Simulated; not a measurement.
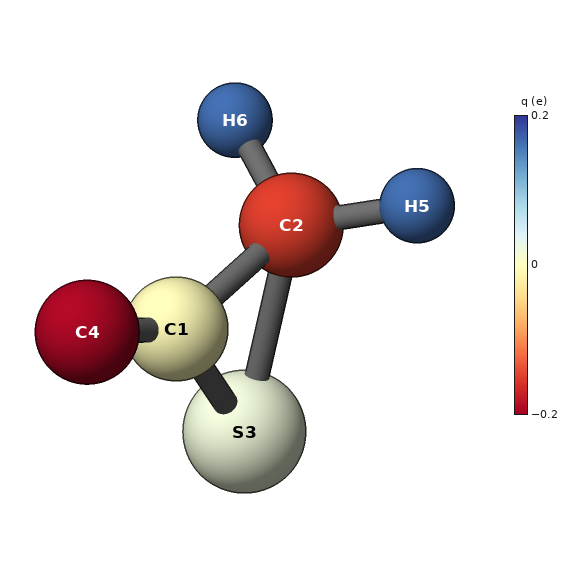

Atoms are coloured by their Mulliken charges. Computed geometry: PBE0-D4/def2-TZVP optimisation. No frequency run is at hand to confirm it as a minimum. Level of theory: RKS PBE0-D4/def2-TZVP.

Which atom carries the highest charge (most positive or least negative)?

H5, H6 (0.16 e).

And the lowest?

C4 (−0.19 e).

Give the Mulliken charges atom by atom.

```
atom  value (e)
  C1       0.00
  C2      −0.15
  S3       0.02
  C4      −0.19
  H5       0.16
  H6       0.16
```

Mulliken values depend strongly on the basis set and can even reverse the polarity of a bond.

A run of the PBE0-D4/def2-TZVP calculation behind this (6 atoms in its input) needed 25 s of wall time on 2 threads of Arm Neoverse V2. The host was shared, so the time is rough. The program was a development build.
